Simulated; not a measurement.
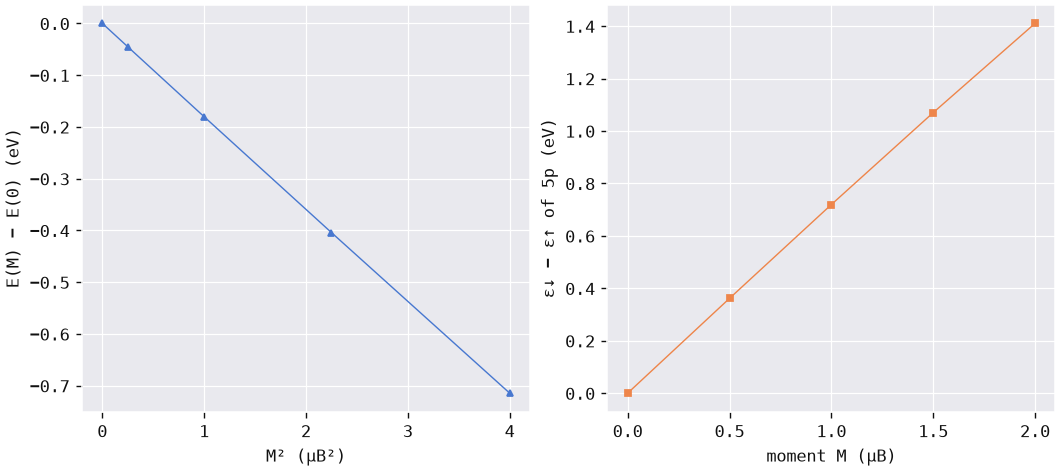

For Xe²⁺ in [Kr] 4d10 5s2 5p4, the spin moment of the 5p shell is fixed at a series of values. All numbers are computed, not measured: non-relativistic Kohn-Sham, BLYP, spin-polarised, spherical densities, point nucleus (the in-house radial solver). The plot shows the energy and the exchange splitting.

What is the spin-polarisation energy, and which exchange integral follows?

The energy falls with the moment, to −0.715 eV at M = 2 μB, the largest moment run, in line with Hund's first rule (at fractional spins the functional's fractional-spin error adds to the fall). A fit E = −I M²/4 gives an exchange integral I of about 0.72 eV, and the exchange splitting grows nearly in proportion to M, to 1.41 eV (0.71 eV per μB).

Run times: 5 timed runs behind this needed 0.17 to 0.19 s of wall time each (median 0.18 s), on one thread (processor not recorded).
